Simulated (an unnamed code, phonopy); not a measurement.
## Ca2Ir (hypothetical): highest at Gamma without the LO-TO term against volume, fitted and tested on a withheld row

System: Ca2Ir (hypothetical), 2 Ca and 1 Ir in the cell, space group Fm-3m. From the study “Grüneisen parameters and expansion of Ca2Ir (hypothetical, Fm-3m)”.

Method: DFT PBE, scalar-relativistic, plane waves, PAW (unnamed code). Settings shared by all rows: cutoff 420 eV. The q-mesh is coarse, and the expansion can converge slowly with it.

Results; the value marked ? is withheld:

| volume (Å³/atom) | highest at Gamma without the LO-TO term (cm⁻¹) |
| --- | --- |
| 26.351 | 211.10 |
| 26.758 | 208.18 |
| 27.166 | ? |
| 27.573 | 202.42 |
| 27.981 | 199.59 |
| 28.524 | 195.85 |

**Question.** What highest at Gamma without the LO-TO term should the row at volume = 27.166 Å³/atom hold? Fit a suitable law to the other rows.

**Law.** A mode with a constant Grüneisen parameter γ obeys ln ω = const − γ ln V, a straight line in u = ln(V/27.573). In symbols, ln ω = c0 + c1 u, with highest at Gamma without the LO-TO term in cm⁻¹.

**Fit.** Least squares on 5 rows: the means are -0.0053474 for u and 5.31492 for ln ω; the sums about the means are Sxx = 0.00417775 and Sxy = -0.00394813. So c1 = Sxy/Sxx = -0.94504 and c0 = 5.31492 − c1 × (-0.0053474) = 5.30987.

| volume (Å³/atom) | u | ln ω | computed | fit | computed − fit |
| --- | --- | --- | --- | --- | --- |
| 26.351 | -0.045331 | 5.3523 | 211.10 | 211.180 | -0.080 |
| 26.758 | -0.030004 | 5.3384 | 208.18 | 208.143 | 0.037 |
| 27.573 | 0 | 5.3103 | 202.42 | 202.324 | 0.096 |
| 27.981 | 0.014689 | 5.2963 | 199.59 | 199.535 | 0.055 |
| 28.524 | 0.033909 | 5.2773 | 195.85 | 195.943 | -0.093 |

The slope gives γ = −c1 = 0.945: the frequency falls as the cell expands.

**Prediction.** At volume = 27.166 Å³/atom, u = -0.014871, the fit gives ln ω = 5.3239, so the law predicts 205.187 cm⁻¹. The computed value is 205.29 cm⁻¹, 0.103 above the prediction (0.1 % of it). The row lies between fitted rows, so this is an interpolation.

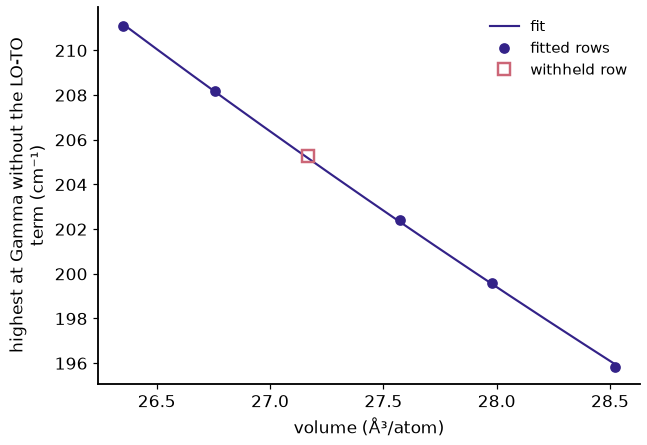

The rows, the fitted law and the withheld row.

Wall times in the study that this comes from, which may hold more runs than are used here (unnamed code, PBE, Ca2Ir, 3 atoms, cutoff 420 eV), all on 4 threads of Arm Neoverse N1, shared host:

| run | k-mesh | q-mesh | runs | wall time |
| --- | --- | --- | --- | --- |
| SCF | 6×6×6 | – | 1 | 1.6 s |
| cell relaxation | 12×12×12 | – | 2 | 7.9 to 18 s each |
| DFPT phonons | 12×12×12 | 2×2×2 | 6 | 3.6 to 3.7 min each |
| SCF | 12×12×12 | – | 5 | 3.1 to 3.3 s each |

[Hosts, paths, dates, database ids (printed as entryN), source tags and the programs' standing remarks are cut or masked in the printed files.]

[A step with changed settings may run another functional than the one named; its input shows which.]
